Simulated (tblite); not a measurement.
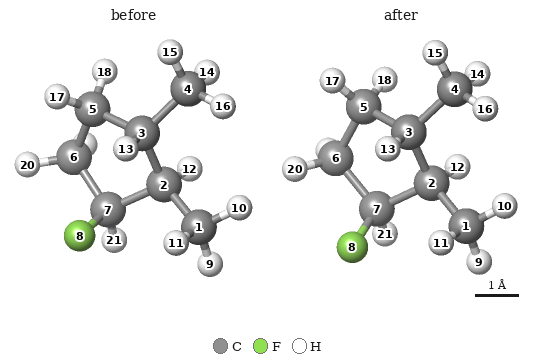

The structure of C$_{7}$H$_{13}$F before (left) and after (right) a relaxation, at one scale.

Style: ball-and-stick. Shown at a tilt.

Computed with GFN2-xTB geometry optimisation, gas phase in tblite. 

**Summarise the run.**

An H atom moves most after the best rigid fit: 0.57 Å. By element the largest moves are H 0.57 Å, F 0.37 Å, C 0.18 Å. Some distances before and after: C–F 1.356 → 1.385 Å, C–H 1.107 → 1.087 Å, C–C 1.516 → 1.535 Å, C–C 1.505 → 1.522 Å. Bond angles that change, for instance: C–C–H 112.5° → 108.4°, F–C–H 109.0° → 105.0°, C–C–H 112.5° → 109.1°. Groups turn about C–C by about 30°, C–C by about 25°. Over 100 geometry steps the energy falls by 2.32 kcal/mol.

Run time: the GFN2-xTB geometry optimisation behind this (21 atoms in its input) needed 0.49 s (wall time) on one thread of Arm Neoverse V2, with a peak memory of 0.18 GiB. The host was shared, so the time is rough.
